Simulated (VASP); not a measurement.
# A VASP study of GdNi (PBEsol + U): structure first, properties next, part 3 of 14

Wanted: the relaxed cell of GdNi and its properties. The start is a cell from a database of measured crystal structures.

VASP 6.6.1, plane waves and PAW; the level of theory is named at each step.

Still holding for the runs below: The k-mesh is coarse for a metal. A U on the itinerant d states of such a compound is hard to justify; it moves the bands at the Fermi level and favours large moments.

So far, largest spin moment in the PAW sphere (μB): step 2 (magnetic order: ferromagnetic) 7.01.

### Step 3. Magnetic order: antiferromagnetic within the cell

This step: PBEsol, DFT+U (Gd f 7 eV, Ni d 3 eV), spin-polarised from an antiferromagnetic start; plane waves and PAW (Gd, Ni) (VASP 6.6.1).

Next, a pattern with opposite moments.

INCAR

```
SYSTEM = GdNi
PREC = Accurate
ENCUT = 450
EDIFF = 1E-06
NELM = 150
ISMEAR = 1
SIGMA = 0.2
LREAL = .FALSE.
ALGO = Normal
GGA = PS
NBANDS = 36
ISPIN = 2
MAGMOM = 7 -7 1 -1
LDAU = .TRUE.
LDAUTYPE = 2
LDAUL = 3 2
LDAUU = 7 3
LDAUJ = 0 0
LDAUPRINT = 1
LASPH = .TRUE.
LMAXMIX = 6
AMIX = 0.2
BMIX = 1E-04
AMIX_MAG = 0.8
BMIX_MAG = 1E-04
LORBIT = 11
LWAVE = .FALSE.
LCHARG = .FALSE.
KPAR = 8
ISIF = 2
```

POSCAR

```
GdNi
1.0
    1.8890000000     -5.1825000000      0.0000000000
    1.8890000000      5.1825000000      0.0000000000
    0.0000000000      0.0000000000      4.2210000000
Gd Ni
2 2
Direct
    0.8600000000      0.1400000000      0.2500000000
    0.1400000000      0.8600000000      0.7500000000
    0.5720000000      0.4280000000      0.2500000000
    0.4280000000      0.5720000000      0.7500000000
```

KPOINTS

```
Automatic mesh
0
Gamma
6 6 5
0 0 0
```

PAW data sets: Gd and Ni (PBE family, release 64).

On the command line:

```
mpirun -np 8 vasp_std
```

Log:

```text
[banner, memory and clock lines left out]
running    8 mpi-ranks, on    1 nodes
 distrk:  each k-point on    1 cores,    8 groups
 distr:  one band on    1 cores,    1 groups

 POSCAR found type information on POSCAR GdNi
 POSCAR found :  2 types and       4 ions
 [... a notice as in an earlier step ...]

 [... a notice as in an earlier step ...]

 LDA part: xc-table for (Slater+PW92), standard interpolation
 POSCAR, INCAR and KPOINTS ok, starting setup
 FFT: planning ... GRIDC
 FFT: planning ... GRID_SOFT
 FFT: planning ... GRID
 WAVECAR not read
 entering main loop
       N       E                     dE             d eps       ncg     rms          rms(c)
DAV:   1     0.405600781354E+03    0.40560E+03   -0.18068E+04  8016   0.675E+03
DAV:   2     0.806783690596E+02   -0.32492E+03   -0.30045E+03  7448   0.518E+02
DAV:   3    -0.580241304501E+01   -0.86481E+02   -0.84162E+02  8880   0.276E+02
DAV:   4    -0.177071318515E+02   -0.11905E+02   -0.11758E+02 10956   0.106E+02
DAV:   5    -0.206436953817E+02   -0.29366E+01   -0.29240E+01 11168   0.458E+01    0.692E+01
DAV:   6    -0.320879745314E+02   -0.11444E+02   -0.21565E+01  9648   0.239E+02    0.743E+01
DAV:   7    -0.326697682224E+02   -0.58179E+00   -0.69009E+00 10936   0.331E+01    0.514E+01
DAV:   8    -0.333532425746E+02   -0.68347E+00   -0.55737E+00 10320   0.405E+01    0.516E+01
DAV:   9    -0.331005070648E+02    0.25274E+00   -0.27911E+00 10420   0.132E+01    0.367E+01
DAV:  10    -0.330804008768E+02    0.20106E-01   -0.67348E-01  9984   0.814E+00    0.144E+01
DAV:  11    -0.331157625153E+02   -0.35362E-01   -0.19877E-01  9992   0.575E+00    0.855E+00
DAV:  12    -0.331222601921E+02   -0.64977E-02   -0.54586E-02 10376   0.248E+00    0.676E+00
DAV:  13    -0.331230478310E+02   -0.78764E-03   -0.15707E-02 10040   0.872E-01    0.713E+00
DAV:  14    -0.331235273331E+02   -0.47950E-03   -0.42143E-03  9808   0.677E-01    0.607E+00
DAV:  15    -0.331234910760E+02    0.36257E-04   -0.17418E-03 10360   0.473E-01    0.521E+00
DAV:  16    -0.331221483353E+02    0.13427E-02   -0.91683E-03  9888   0.126E+00    0.234E+00
DAV:  17    -0.331221351248E+02    0.13211E-04   -0.22502E-03  9976   0.416E-01    0.207E+00
DAV:  18    -0.331218633922E+02    0.27173E-03   -0.63789E-04 10752   0.399E-01    0.160E+00
DAV:  19    -0.331216022985E+02    0.26109E-03   -0.60611E-04 11032   0.370E-01    0.976E-01
DAV:  20    -0.331215592184E+02    0.43080E-04   -0.53177E-04 11136   0.392E-01    0.230E-01
DAV:  21    -0.331215589361E+02    0.28227E-06   -0.21704E-04 10904   0.165E-01    0.111E-01
DAV:  22    -0.331215629064E+02   -0.39703E-05   -0.37938E-05  9632   0.520E-02    0.112E-01
DAV:  23    -0.331215632312E+02   -0.32485E-06   -0.10541E-05  8736   0.325E-02    0.934E-02
DAV:  24    -0.331215625605E+02    0.67075E-06   -0.16911E-06  4512   0.263E-02
   1 F= -.33121563E+02 E0= -.33118097E+02  d E =-.103962E-01  mag=    -0.0000
```

Wall time 53 s (8 MPI ranks of Intel Xeon 6975P-C (Granite Rapids), shared host); peak memory 2.8 GiB.

From OUTCAR (step 3):

```text
 Found     39 irreducible k-points:

   k-points           NKPTS =     39   k-points in BZ     NKDIM =     39   number of bands    NBANDS=     36

   NELECT =      56.0000    total number of electrons

atom =   1  type =  1  l = 3

 onsite density matrix

spin component  1

  0.9905  0.0000  0.0001 -0.0000 -0.0000 -0.0000 -0.0000
  0.0000  0.9906  0.0000  0.0000  0.0000  0.0000 -0.0000
  0.0001  0.0000  0.9904  0.0000  0.0000  0.0000 -0.0000
 -0.0000  0.0000  0.0000  0.9908 -0.0000 -0.0002  0.0000
 -0.0000  0.0000  0.0000 -0.0000  0.9904  0.0000 -0.0000
 -0.0000  0.0000  0.0000 -0.0002  0.0000  0.9906  0.0000
 -0.0000 -0.0000 -0.0000  0.0000 -0.0000  0.0000  0.9905

spin component  2

  0.0025  0.0000  0.0006  0.0000  0.0000  0.0000 -0.0000
  0.0000  0.0029  0.0000 -0.0000  0.0000 -0.0000 -0.0000
  0.0006  0.0000  0.0022 -0.0000  0.0000 -0.0000 -0.0000
  0.0000 -0.0000 -0.0000  0.0024  0.0000 -0.0004 -0.0000
  0.0000  0.0000  0.0000  0.0000  0.0028 -0.0000  0.0005
  0.0000 -0.0000 -0.0000 -0.0004 -0.0000  0.0034  0.0000
 -0.0000 -0.0000 -0.0000 -0.0000  0.0005  0.0000  0.0027

 occupancies and eigenvectors

  o =  0.0017  v =  0.0000  0.0000  0.0000  0.0000  0.0000  0.0000  0.0000  0.6189  0.0000 -0.7855 -0.0000  0.0000 -0.0000 -0.0000      0.0000  0.0000  0.0000  0.0000  0.0000  0.0000  0.0000  0.0000  0.0000  0.0000  0.0000  0.0000  0.0000  0.0000
  o =  0.0022  v =  0.0000  0.0000  0.0000  0.0000  0.0000  0.0000  0.0000  0.0000  0.0000 -0.0000 -0.0000 -0.6588 -0.0000  0.7523      0.0000  0.0000  0.0000  0.0000  0.0000  0.0000  0.0000  0.0000  0.0000  0.0000  0.0000  0.0000  0.0000  0.0000
  o =  0.0022  v =  0.0000  0.0000  0.0000  0.0000  0.0000  0.0000  0.0000 -0.0000  0.0000  0.0000 -0.9369  0.0000 -0.3495 -0.0000      0.0000  0.0000  0.0000  0.0000  0.0000  0.0000  0.0000  0.0000  0.0000  0.0000  0.0000  0.0000  0.0000  0.0000
  o =  0.0029  v =  0.0000  0.0000  0.0000  0.0000  0.0000  0.0000  0.0000 -0.0000  1.0000 -0.0000  0.0000 -0.0000 -0.0000 -0.0000      0.0000  0.0000  0.0000  0.0000  0.0000  0.0000  0.0000  0.0000  0.0000  0.0000  0.0000  0.0000  0.0000  0.0000
  o =  0.0030  v =  0.0000  0.0000  0.0000  0.0000  0.0000  0.0000  0.0000  0.7855  0.0000  0.6189  0.0000  0.0000 -0.0000  0.0000      0.0000  0.0000  0.0000  0.0000  0.0000  0.0000  0.0000  0.0000  0.0000  0.0000  0.0000  0.0000  0.0000  0.0000
  o =  0.0033  v =  0.0000  0.0000  0.0000  0.0000  0.0000  0.0000  0.0000 -0.0000  0.0000 -0.0000  0.0000  0.7523  0.0000  0.6588      0.0000  0.0000  0.0000  0.0000  0.0000  0.0000  0.0000  0.0000  0.0000  0.0000  0.0000  0.0000  0.0000  0.0000
  o =  0.0035  v =  0.0000  0.0000  0.0000  0.0000  0.0000  0.0000  0.0000  0.0000  0.0000  0.0000 -0.3495 -0.0000  0.9369 -0.0000      0.0000  0.0000  0.0000  0.0000  0.0000  0.0000  0.0000  0.0000  0.0000  0.0000  0.0000  0.0000  0.0000  0.0000
  o =  0.9903  v = -0.6553  0.0000  0.7553 -0.0000 -0.0000 -0.0000 -0.0000  0.0000  0.0000  0.0000  0.0000  0.0000  0.0000  0.0000      0.0000  0.0000  0.0000  0.0000  0.0000  0.0000  0.0000  0.0000  0.0000  0.0000  0.0000  0.0000  0.0000  0.0000
  o =  0.9904  v =  0.0000 -0.0000  0.0000 -0.0000  0.9578 -0.0000  0.2874  0.0000  0.0000  0.0000  0.0000  0.0000  0.0000  0.0000      0.0000  0.0000  0.0000  0.0000  0.0000  0.0000  0.0000  0.0000  0.0000  0.0000  0.0000  0.0000  0.0000  0.0000
  o =  0.9905  v =  0.0000  0.0000  0.0000 -0.0000 -0.2874 -0.0000  0.9578  0.0000  0.0000  0.0000  0.0000  0.0000  0.0000  0.0000      0.0000  0.0000  0.0000  0.0000  0.0000  0.0000  0.0000  0.0000  0.0000  0.0000  0.0000  0.0000  0.0000  0.0000
  o =  0.9905  v =  0.0000 -0.0000  0.0000  0.5268 -0.0000  0.8500  0.0000  0.0000  0.0000  0.0000  0.0000  0.0000  0.0000  0.0000      0.0000  0.0000  0.0000  0.0000  0.0000  0.0000  0.0000  0.0000  0.0000  0.0000  0.0000  0.0000  0.0000  0.0000
  o =  0.9906  v =  0.0000 -1.0000  0.0000 -0.0000 -0.0000 -0.0000  0.0000  0.0000  0.0000  0.0000  0.0000  0.0000  0.0000  0.0000      0.0000  0.0000  0.0000  0.0000  0.0000  0.0000  0.0000  0.0000  0.0000  0.0000  0.0000  0.0000  0.0000  0.0000
  o =  0.9906  v = -0.7553 -0.0000 -0.6553  0.0000  0.0000  0.0000  0.0000  0.0000  0.0000  0.0000  0.0000  0.0000  0.0000  0.0000      0.0000  0.0000  0.0000  0.0000  0.0000  0.0000  0.0000  0.0000  0.0000  0.0000  0.0000  0.0000  0.0000  0.0000
  o =  0.9909  v =  0.0000  0.0000  0.0000 -0.8500  0.0000  0.5268 -0.0000  0.0000  0.0000  0.0000  0.0000  0.0000  0.0000  0.0000      0.0000  0.0000  0.0000  0.0000  0.0000  0.0000  0.0000  0.0000  0.0000  0.0000  0.0000  0.0000  0.0000  0.0000

atom =   2  type =  1  l = 3

 onsite density matrix

spin component  1

  0.0025  0.0000  0.0006  0.0000  0.0000 -0.0000 -0.0000
  0.0000  0.0029  0.0000 -0.0000  0.0000 -0.0000 -0.0000
  0.0006  0.0000  0.0022 -0.0000  0.0000 -0.0000 -0.0000
  0.0000 -0.0000 -0.0000  0.0024  0.0000 -0.0004 -0.0000
  0.0000  0.0000  0.0000  0.0000  0.0028 -0.0000  0.0005
 -0.0000 -0.0000 -0.0000 -0.0004 -0.0000  0.0034 -0.0000
 -0.0000 -0.0000 -0.0000 -0.0000  0.0005 -0.0000  0.0027

spin component  2

  0.9905  0.0000  0.0001 -0.0000  0.0000 -0.0000 -0.0000
  0.0000  0.9906  0.0000 -0.0000  0.0000  0.0000 -0.0000
  0.0001  0.0000  0.9904  0.0000  0.0000  0.0000 -0.0000
 -0.0000 -0.0000  0.0000  0.9908 -0.0000 -0.0002  0.0000
[...]
o =  0.8878  v =  0.0000  0.0000  0.0000 -1.0000  0.0000  0.0000  0.0000  0.0000  0.0000  0.0000      0.0000  0.0000  0.0000  0.0000  0.0000  0.0000  0.0000  0.0000  0.0000  0.0000

atom =   4  type =  2  l = 2

 onsite density matrix

spin component  1

  0.8745  0.0000 -0.0000 -0.0000  0.0000
  0.0000  0.8222  0.0000 -0.0000 -0.0000
 -0.0000  0.0000  0.8459  0.0000  0.0246
 -0.0000 -0.0000  0.0000  0.8764 -0.0000
  0.0000 -0.0000  0.0246 -0.0000  0.8511

spin component  2

  0.8672  0.0000 -0.0000  0.0000  0.0000
  0.0000  0.8222  0.0000 -0.0000  0.0000
 -0.0000  0.0000  0.8566  0.0000  0.0144
  0.0000 -0.0000  0.0000  0.8878 -0.0000
  0.0000  0.0000  0.0144 -0.0000  0.8508

 occupancies and eigenvectors

  o =  0.8222  v =  0.0000  0.0000  0.0000  0.0000  0.0000  0.0000  1.0000  0.0000 -0.0000 -0.0000      0.0000  0.0000  0.0000  0.0000  0.0000  0.0000  0.0000  0.0000  0.0000  0.0000
  o =  0.8222  v =  0.0000 -1.0000  0.0000  0.0000 -0.0000  0.0000  0.0000  0.0000  0.0000  0.0000      0.0000  0.0000  0.0000  0.0000  0.0000  0.0000  0.0000  0.0000  0.0000  0.0000
  o =  0.8238  v =  0.0000  0.0000  0.7430 -0.0000 -0.6693  0.0000  0.0000  0.0000  0.0000  0.0000      0.0000  0.0000  0.0000  0.0000  0.0000  0.0000  0.0000  0.0000  0.0000  0.0000
  o =  0.8390  v =  0.0000  0.0000  0.0000  0.0000  0.0000  0.0000 -0.0000  0.6330 -0.0000 -0.7741      0.0000  0.0000  0.0000  0.0000  0.0000  0.0000  0.0000  0.0000  0.0000  0.0000
  o =  0.8672  v =  0.0000  0.0000  0.0000  0.0000  0.0000  1.0000  0.0000  0.0000  0.0000  0.0000      0.0000  0.0000  0.0000  0.0000  0.0000  0.0000  0.0000  0.0000  0.0000  0.0000
  o =  0.8684  v =  0.0000  0.0000  0.0000  0.0000  0.0000  0.0000 -0.0000  0.7741 -0.0000  0.6330      0.0000  0.0000  0.0000  0.0000  0.0000  0.0000  0.0000  0.0000  0.0000  0.0000
  o =  0.8733  v =  0.0000  0.0000 -0.6693 -0.0000 -0.7430  0.0000  0.0000  0.0000  0.0000  0.0000      0.0000  0.0000  0.0000  0.0000  0.0000  0.0000  0.0000  0.0000  0.0000  0.0000
  o =  0.8745  v =  1.0000  0.0000  0.0000  0.0000  0.0000  0.0000  0.0000  0.0000  0.0000  0.0000      0.0000  0.0000  0.0000  0.0000  0.0000  0.0000  0.0000  0.0000  0.0000  0.0000
  o =  0.8764  v =  0.0000  0.0000 -0.0000  1.0000 -0.0000  0.0000  0.0000  0.0000  0.0000  0.0000      0.0000  0.0000  0.0000  0.0000  0.0000  0.0000  0.0000  0.0000  0.0000  0.0000
  o =  0.8878  v =  0.0000  0.0000  0.0000  0.0000  0.0000  0.0000  0.0000  0.0000  1.0000  0.0000      0.0000  0.0000  0.0000  0.0000  0.0000  0.0000  0.0000  0.0000  0.0000  0.0000

 E-fermi :   4.6356

 spin component 1
 k-point     1 :       0.0000    0.0000    0.0000
  band No.  band energies     occupation
    ...
     23       2.9561      1.00000
     24       3.0711      1.00000
     25       3.1194      1.00000
     26       3.3257      1.00000
     27       3.4130      1.00000
     28       5.4905     -0.00000
     29       5.8288     -0.00000
     30       5.8390     -0.00000
     31       6.7085     -0.00000
     32       6.7253     -0.00000
    ...

 k-point     2 :       0.1667   -0.0000    0.0000
  band No.  band energies     occupation
    ...
     23       2.9510      1.00000
     24       3.0046      1.00000
     25       3.1256      1.00000
     26       3.3621      1.00000
     27       3.4304      1.00000
     28       4.7715      0.04756
     29       5.2692     -0.00004
     30       6.0056     -0.00000
     31       6.5838     -0.00000
     32       6.6700     -0.00000
    ...

 k-point     3 :       0.3333   -0.0000    0.0000
  band No.  band energies     occupation
    ...
     24       2.9713      1.00000
     25       3.1946      1.00000
     26       3.2676      1.00000
     27       3.5602      1.00000
     28       4.2063      1.00484
     29       4.8894     -0.03518
     30       5.1389     -0.00108
     31       6.3443     -0.00000
     32       6.4528     -0.00000
     33       7.6072     -0.00000
    ...

 k-point     4 :       0.5000   -0.0000    0.0000
  band No.  band energies     occupation
    ...
     25       3.2290      1.00000
     26       3.2866      1.00000
     27       3.4142      1.00000
     28       4.1728      1.00255
     29       4.5777      0.73433
     30       5.2395     -0.00008
     31       5.4590     -0.00000
     32       6.3363     -0.00000
     33       7.2623     -0.00000
     34       8.1128     -0.00000
    ...

  Total       -2.2789943     -2.4812701     -2.5875257      0.0000000      0.0000000      0.0000000
  in kB      -44.1811688    -48.1025397    -50.1624391      0.0000000      0.0000000      0.0000000
  external PRESSURE =     -47.4820492 kB  Pullay stress =       0.0000000 kB

 POSITION                                       TOTAL-FORCE (eV/Angst)
 -----------------------------------------------------------------------------------
      1.88900     -3.73140      1.05525         0.000000     -0.318797      0.000000
      1.88900      3.73140      3.16575         0.000000      0.318797      0.000000
      1.88900     -0.74628      1.05525         0.000000      0.055645      0.000000
      1.88900      0.74628      3.16575         0.000000     -0.055645     -0.000000
 -----------------------------------------------------------------------------------
    total drift:                                0.000000     -0.000000      0.000000

  FREE ENERGIE OF THE ION-ELECTRON SYSTEM (eV)
  ---------------------------------------------------
  free  energy   TOTEN  =       -33.1215625605 eV

  energy  without entropy=      -33.1111663478  energy(sigma->0) =      -33.11809716

 total charge
# of ion       s       p       d       f       tot
--------------------------------------------------
    1        2.067   5.577   0.569   6.947  15.161
    2        2.067   5.577   0.569   6.947  15.161
    3        0.556   0.282   8.528   0.000   9.366
    4        0.556   0.282   8.528   0.000   9.366
--------------------------------------------------
tot          5.247  11.718  18.194  13.894  49.052

 magnetization (x)
# of ion       s       p       d       f       tot
--------------------------------------------------
    1        0.006  -0.071   0.100   6.910   6.945
    2       -0.006   0.071  -0.100  -6.910  -6.945
    3        0.002  -0.001   0.014   0.000   0.015
    4       -0.002   0.001  -0.014   0.000  -0.015
--------------------------------------------------
tot          0.000   0.000   0.000   0.000   0.000

[... 8 parts as in an earlier step ...]

[... 5 further parts left out ...]
```

At this level the cell is under a tension of 4.7 GPa, so at these settings it is away from equilibrium.

Numbers from this step:

```yaml
scf_cycles: 24
bands: 36
free_energy_toten: -33.12 eV
energy_at_zero_smearing: -33.12 eV
fermi_energy: 4.636 eV
pressure: -4.748 GPa
```

Spin moment in the PAW sphere by atom:

```csv
atom,spin moment in the PAW sphere (μB)
Gd1,6.95
Gd2,-6.95
Ni3,0.01
Ni4,-0.01
```

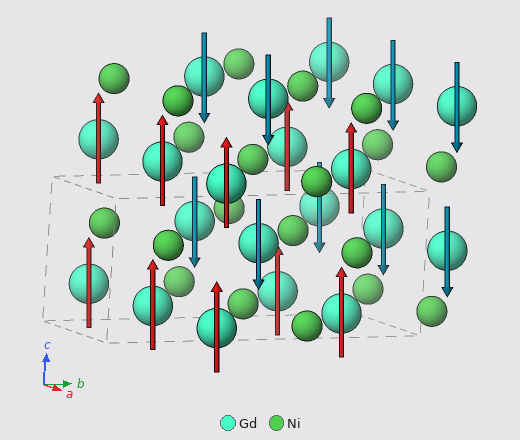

Spin moment in the PAW sphere as arrows, the longest 6.95 μB. Up and down stand for the sign. Arrows give size and sign along the axis of quantisation, drawn up and down the page. The two directions have two colours. 2×1×2 conventional cells are drawn. Some periodic images of atoms are drawn too.

Force by atom:

```csv
atom,x (eV/Å),y (eV/Å),z (eV/Å),size
Gd1,0.000,-0.319,0.000,0.319
Gd2,0.000,0.319,0.000,0.319
Ni3,0.000,0.056,0.000,0.056
Ni4,0.000,-0.056,0.000,0.056
```

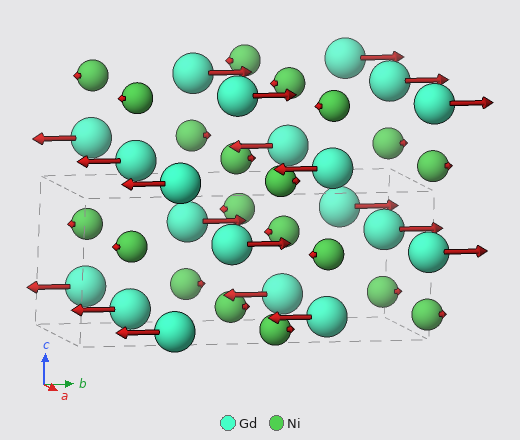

Force as arrows, the longest 0.319 eV/Å. 2×1×2 conventional cells are drawn. Some periodic images of atoms are drawn too.

The energy lies +15.1 meV an atom from the first pattern. The run ends antiferromagnetic with a largest moment of 6.95 μB, and the mesh shows no gap.

(Part 3 of 14 ends here.)

[Lines on the potential files, build, host, timing and source positions are cut from VASP's logs without a mark.]

[Logs are printed without paths, hosts, clocks, repeated set-up lines and the standing remarks that a program may print on its own settings, such as how far it seeks lower states.]

[Hosts, paths, dates, database ids (printed as entryN), source tags and the programs' standing remarks are cut or masked in the printed files.]

[A measured line is paired with the nearest computed mode of its activity, which favours agreement.]

[In band tables of VASP the shares of atoms and orbitals are scaled to a sum of 1 inside the atoms' spheres.]
